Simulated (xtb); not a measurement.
# Run report: C₂H₆GeS, energy and gradient calculation

- system: C₂H₆GeS
- method: GFN1-xTB (xtb 6.7.1)

The geometry comes from this level: GFN2-xTB.

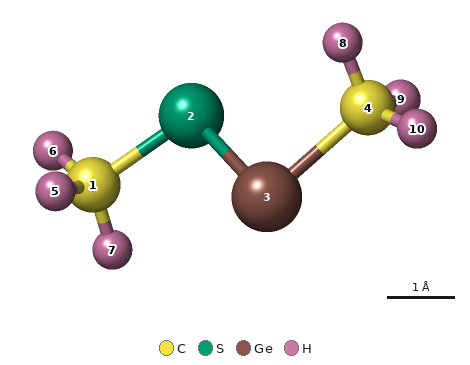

Fig. 1: The input geometry (ball-and-stick view, seen at a tilt; atoms are numbered from 1 in the order of the input). Sticks mark near contacts. Bond lengths as drawn: C–Ge 2.03 Å, C–H 1.08 to 1.09 Å, C–S 1.83 Å and Ge–S 2.24 Å.

Summary

- outcome: converged
- electrons treated: 24
- total energy: −12.821896 hartree
- dispersion energy: −0.003443 hartree
- basis functions: 40
- largest force: 0.721 eV/Å
- HOMO: −10.12 eV
- LUMO: −7.76 eV
- dipole moment: 0.73 D
- hardware: 1 thread of Intel Xeon @ 2.90GHz (Ice Lake), 16 GiB of memory available, shared host
- peak memory: 0.069 GiB

Input file (input.xyz)
```
10

C     -0.857240     1.996320     0.886520
S      0.428630     0.893740     0.185580
Ge    -0.730330    -0.987530    -0.166840
C      0.875150    -1.998350    -0.888840
H     -1.222520     1.588170     1.824140
H     -0.379930     2.954400     1.063680
H     -1.672010     2.115270     0.178820
H      1.683500    -2.011190    -0.159100
H      1.255530    -1.521400    -1.791570
H      0.619210    -3.029430    -1.132400
```

Command:
```bash
xtb input.xyz --gfn 1 --json --grad -u 0 --parallel 1 | tee out.txt
```

What the program printed
```
* xtb version 6.7.1
   ID    Z sym.   atoms
    1    6 C      1, 4
    2   16 S      2
    3   32 Ge     3
    4    1 H      5-10

           -------------------------------------------------
          |                Calculation Setup                |
           -------------------------------------------------

          program call               : xtb input.xyz --gfn 1 --json --grad -u 0 --parallel 1
          coordinate file            : input.xyz
          omp threads                :                     1

           -------------------------------------------------
          |                 G F N 1 - x T B                 |
           -------------------------------------------------

      * Hamiltonian:
        H0-scaling (s, p, d)           1.850000    2.250000    2.000000
        zeta-weighting                 0.000000
      * Dispersion:
        s8                             2.400000
        a1                             0.630000
        a2                             5.000000
        s9                             0.000000
      * Repulsion:
        kExp                           1.500000
        rExp                           1.000000
      * Coulomb:
        alpha                          2.000000
        third order                    atomic
        anisotropic                    false
      * Halogen bond correction:
        rad-scale                      1.300000
        damping                        0.440000

          ...................................................
          :                      SETUP                      :
          :.................................................:
          :  # basis functions                  40          :
          :  # atomic orbitals                  38          :
          :  # shells                           22          :
          :  # electrons                        24          :
          :  # halogen bonds                     0          :
          :  max. iterations                   250          :
          :  Hamiltonian                  GFN1-xTB          :
          :  restarted?                      false          :
          :  GBSA solvation                  false          :
          :  PC potential                    false          :
          :  electronic temp.          300.0000000     K    :
          :  accuracy                    1.0000000          :
          :  -> integral cutoff          0.2500000E+02      :
          :  -> integral neglect         0.1000000E-07      :
          :  -> SCF convergence          0.1000000E-05 Eh   :
          :  -> wf. convergence          0.2000000E-04 e    :
          :  Broyden damping             0.4000000          :
          :  net charge                          0          :
          :  unpaired electrons                  0          :
          ...................................................

 iter      E             dE          RMSdq      gap      omega  full diag
   1    -12.8949681 -0.128950E+02  0.658E+00    2.23       0.0  T
   2    -12.9149247 -0.199566E-01  0.419E+00    2.39       1.0  T
   3    -12.8691389  0.457858E-01  0.263E+00    2.18       1.0  T
   4    -12.9350731 -0.659341E-01  0.385E-01    2.39       1.0  T
   5    -12.9361527 -0.107968E-02  0.660E-02    2.36       1.0  T
   6    -12.9362310 -0.782386E-04  0.294E-02    2.36       1.1  T
   7    -12.9362388 -0.781495E-05  0.635E-03    2.36       5.0  T
   8    -12.9362389 -0.873951E-07  0.186E-03    2.36      17.0  T
   9    -12.9362389 -0.208429E-07  0.119E-03    2.36      26.5  T
  10    -12.9362389 -0.155583E-07  0.135E-04    2.36     234.5  T
  11    -12.9362389 -0.155548E-09  0.367E-05    2.36     861.8  T

   *** convergence criteria satisfied after 11 iterations ***

         #    Occupation            Energy/Eh            Energy/eV
      -------------------------------------------------------------
         1        2.0000           -0.8407033             -22.8767
       ...           ...                  ...                  ...
         6        2.0000           -0.5149894             -14.0136
         7        2.0000           -0.4968318             -13.5195
         8        2.0000           -0.4933968             -13.4260
         9        2.0000           -0.4809221             -13.0866
        10        2.0000           -0.4184248             -11.3859
        11        2.0000           -0.4031446             -10.9701
        12        2.0000           -0.3719524             -10.1213 (HOMO)
        13                         -0.2852229              -7.7613 (LUMO)
        14                         -0.1930210              -5.2524
        15                         -0.1477900              -4.0216
        16                         -0.1301936              -3.5427
        17                         -0.1290471              -3.5116
       ...                                ...                  ...
        38                          0.5037350              13.7073
      -------------------------------------------------------------
                  HL-Gap            0.0867294 Eh            2.3600 eV
             Fermi-level           -0.3285877 Eh           -8.9413 eV

 SCC (total)                   0 d,  0 h,  0 min,  0.009 sec
 SCC setup                      ...        0 min,  0.000 sec (  0.843%)
 Dispersion                     ...        0 min,  0.000 sec (  0.338%)
 classical contributions        ...        0 min,  0.000 sec (  0.163%)
 integral evaluation            ...        0 min,  0.002 sec ( 24.102%)
 iterations                     ...        0 min,  0.003 sec ( 29.674%)
 molecular gradient             ...        0 min,  0.004 sec ( 43.551%)
 printout                       ...        0 min,  0.000 sec (  1.241%)

         :::::::::::::::::::::::::::::::::::::::::::::::::::::
         ::                     SUMMARY                     ::
         :::::::::::::::::::::::::::::::::::::::::::::::::::::
         :: total energy             -12.821896155674 Eh    ::
         :: gradient norm              0.022154531863 Eh/a0 ::
         :: HOMO-LUMO gap              2.360027628693 eV    ::
         ::.................................................::
         :: SCC energy               -12.936238916451 Eh    ::
         :: -> electrostatic           0.006574619740 Eh    ::
         :: repulsion energy           0.117785933918 Eh    ::
         :: dispersion energy         -0.003443173142 Eh    ::
         :: halogen bond corr.         0.000000000000 Eh    ::
         :: add. restraining           0.000000000000 Eh    ::
         :: total charge               0.000000000000 e     ::
         :::::::::::::::::::::::::::::::::::::::::::::::::::::

           -------------------------------------------------
          |                Property Printout                |
           -------------------------------------------------

    * Orbital Energies and Occupations

         #    Occupation            Energy/Eh            Energy/eV
      -------------------------------------------------------------
         1        2.0000           -0.8407033             -22.8767
         2        2.0000           -0.6263235             -17.0431
         3        2.0000           -0.5990952             -16.3022
         4        2.0000           -0.5407713             -14.7151
         5        2.0000           -0.5268135             -14.3353
         6        2.0000           -0.5149894             -14.0136
         7        2.0000           -0.4968318             -13.5195
         8        2.0000           -0.4933968             -13.4260
         9        2.0000           -0.4809221             -13.0866
        10        2.0000           -0.4184248             -11.3859
        11        2.0000           -0.4031446             -10.9701
        12        2.0000           -0.3719524             -10.1213 (HOMO)
        13                         -0.2852229              -7.7613 (LUMO)
        14                         -0.1930210              -5.2524
        15                         -0.1477900              -4.0216
        16                         -0.1301936              -3.5427
        17                         -0.1290471              -3.5116
        18                         -0.1112932              -3.0284
        19                         -0.0934870              -2.5439
        20                         -0.0849117              -2.3106
        21                         -0.0688043              -1.8723
        22                         -0.0620440              -1.6883
        23                         -0.0397610              -1.0820
       ...                                ...                  ...
        38                          0.5037350              13.7073
      -------------------------------------------------------------
                  HL-Gap            0.0867294 Eh            2.3600 eV
             Fermi-level           -0.3285877 Eh           -8.9413 eV

  Mulliken/CM5 charges         n(s)   n(p)   n(d)
     1C    -0.02622 -0.15992   1.021  3.006  0.000
     2S    -0.15260 -0.17969   1.950  4.204 -0.002
     3Ge    0.22251  0.20002   1.781  1.799  0.198
     4C    -0.20706 -0.34101   1.055  3.152  0.000
     5H     0.02144  0.07490   0.979  0.000  0.000
     6H     0.02851  0.08194   0.971  0.000  0.000
     7H     0.02127  0.07478   0.979  0.000  0.000
     8H     0.03507  0.08766   0.965  0.000  0.000
     9H     0.03506  0.08753   0.965  0.000  0.000
    10H     0.02203  0.07380   0.978  0.000  0.000

Wiberg/Mayer (AO) data.
largest (>0.10) Wiberg bond orders for each atom

 ---------------------------------------------------------------------------
     #   Z sym  total        # sym  WBO       # sym  WBO       # sym  WBO
 ---------------------------------------------------------------------------
     1   6 C    3.987 --     5 H    1.000     7 H    1.000     6 H    0.997
                             2 S    0.976
     2  16 S    2.371 --     3 Ge   1.353     1 C    0.976
     3  32 Ge   2.488 --     2 S    1.353     4 C    1.038
     4   6 C    3.958 --     3 Ge   1.038    10 H    0.973     8 H    0.963
                             9 H    0.962
     5   1 H    1.017 --     1 C    1.000
     6   1 H    1.017 --     1 C    0.997
     7   1 H    1.016 --     1 C    1.000
     8   1 H    1.004 --     4 C    0.963
     9   1 H    1.004 --     4 C    0.962
    10   1 H    1.009 --     4 C    0.973
 ---------------------------------------------------------------------------

Topologies differ in total number of bonds
Writing topology from bond orders to xtbtopo.mol

 dipole moment from electron density (au)
     X       Y       Z
  -0.2714   0.0354   0.0819  total (Debye):    0.726

           -------------------------------------------------
          | TOTAL ENERGY              -12.821896155674 Eh   |
          | GRADIENT NORM               0.022154531863 Eh/α |
          | HOMO-LUMO GAP               2.360027628693 eV   |
           -------------------------------------------------

------------------------------------------------------------------------
------------------------------------------------------------------------
 total:
 *  cpu-time:     0 d,  0 h,  0 min,  0.015 sec
 * ratio c/w:     1.000 speedup
 SCF:
 *  cpu-time:     0 d,  0 h,  0 min,  0.009 sec
 * ratio c/w:     1.000 speedup
```

Standard error
```
normal termination of xtb
```

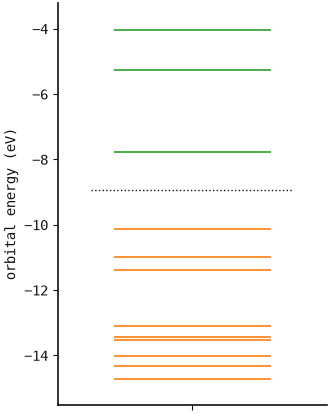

Fig. 2: Orbital energies near the frontier; the dotted line parts filled from empty levels, and levels within 0.02 eV of each other stand side by side. Highest filled −10.12 eV, lowest empty −7.76 eV, 2.36 eV apart.

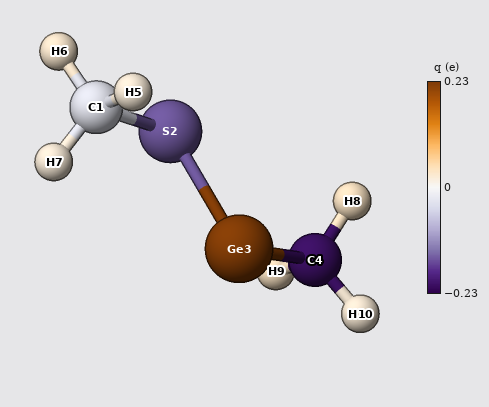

Fig. 3: Mulliken charges, as the colour of each atom (ball-and-stick view, seen at a tilt; atoms are numbered from 1 in the order of the input). By element: C −0.21 to −0.03, S −0.15, Ge +0.22 and H +0.02 to +0.04 e.
